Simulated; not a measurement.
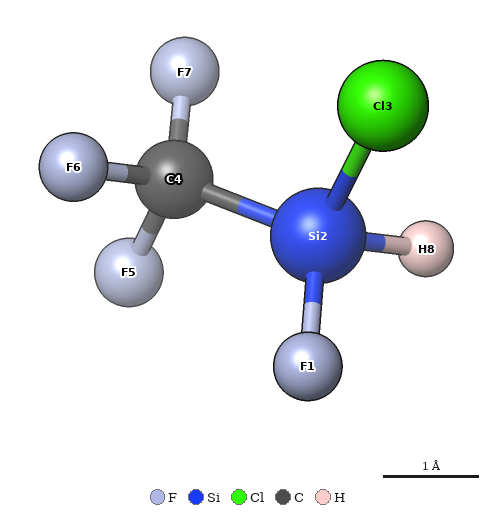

This is the input geometry for a relaxation of CHClF4Si (coarse preliminary run). Style: ball-and-stick. Shown at a tilt.

The start comes from a force field.

Method: RKS PBE-D4/def2-SVP.

The input:
```yaml
crystal:
  periodic: [false, false, false]
  atoms:
    - {symbol: F, position_ang: [-0.868800, -1.924900, 0.337500]}
    - {symbol: Si, position_ang: [0.236300, -0.833700, -0.062800]}
    - {symbol: Cl, position_ang: [1.774200, -1.126300, 1.229100]}
    - {symbol: C, position_ang: [-0.289800, 0.902500, -0.039500]}
    - {symbol: F, position_ang: [-1.380800, 1.083300, -0.932500]}
    - {symbol: F, position_ang: [-0.826100, 1.283600, 1.184300]}
    - {symbol: F, position_ang: [0.636800, 1.781900, -0.369000]}
    - {symbol: H, position_ang: [0.810300, -1.223500, -1.402900]}
basis:
  gaussian: {orbitals: def2-SVP}
hamiltonian: {xc: pbe, dispersion: d4}
relax: {f_tol: 0.03, max_steps: 200}
```

> Where does the relaxation end?

The atom that moves furthest after the best rigid fit is Si2 (0.10 Å). By element the largest moves are Si 0.10 Å, Cl 0.08 Å, F 0.08 Å, H 0.07 Å, C 0.06 Å. Near-neighbour distances that change, for instance: Si2–C4 1.814 → 1.936 Å, C4–F5 1.421 → 1.359 Å, C4–F6 1.389 → 1.351 Å, C4–F7 1.319 → 1.358 Å. Bond angles that change, for instance: F1–Si2–C4 116.6° → 107.1°, Cl3–Si2–H8 103.9° → 111.5°, F5–C4–F6 102.8° → 107.9°. Over 4 geometry steps the energy falls by 36.2 kJ/mol. Largest force component: 3.6 eV/Å at the start, 0.016 eV/Å at the end. The run took roughly 26 core-seconds on a shared host.

Step by step:

```tsv
step	E − E(0), kJ/mol	largest force component, eV/Å
0	0.00	3.5990
1	-26.19	2.0440
2	-34.96	0.6538
3	-36.14	0.1166
4	-36.19	0.0157
```

Final geometry:

```xyz
8

F    -0.9275   -1.8725    0.3248
Si    0.3116   -0.9001   -0.0859
Cl    1.8207   -1.0936    1.2915
C    -0.3483    0.9189   -0.0269
F    -1.3546    1.0697   -0.9277
F    -0.8221    1.2691    1.1886
F     0.6348    1.7937   -0.3608
H     0.7775   -1.2423   -1.4593
```

After the run, drawn alike:

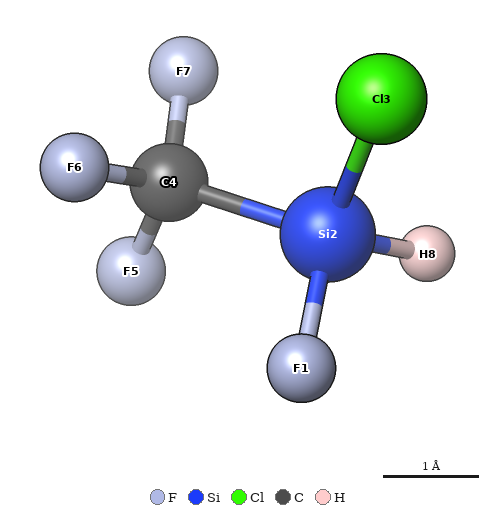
